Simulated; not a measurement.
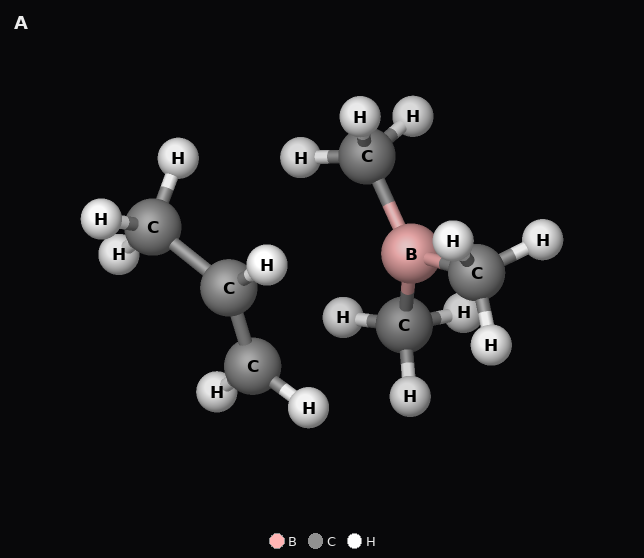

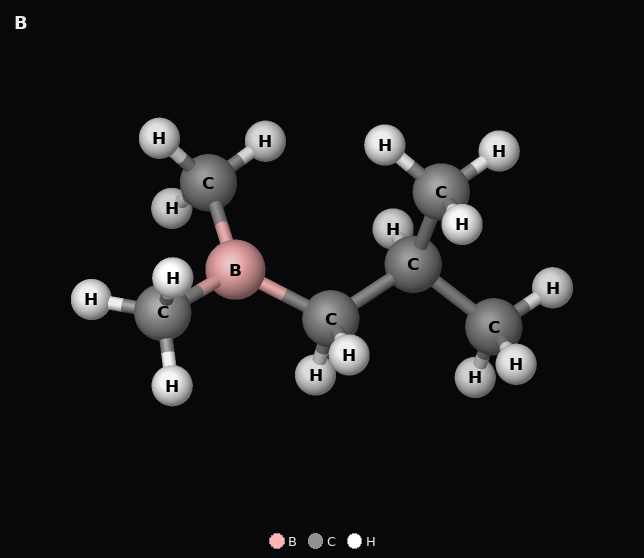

2 stationary structures of one formula. Geometries: PBE0-D4/def2-TZVP. Electronic energies: CCSD(T)/CBS (MP2 limit from def2-TZVPP and def2-QZVPP plus CCSD(T) − MP2), without zero-point energy. No frequency run is at hand to confirm each as a minimum. Each is one conformer, not always the lowest.

**Which is lowest in energy, and by how much?**

B is lowest; A lies 0.856 eV above it (a minimum).
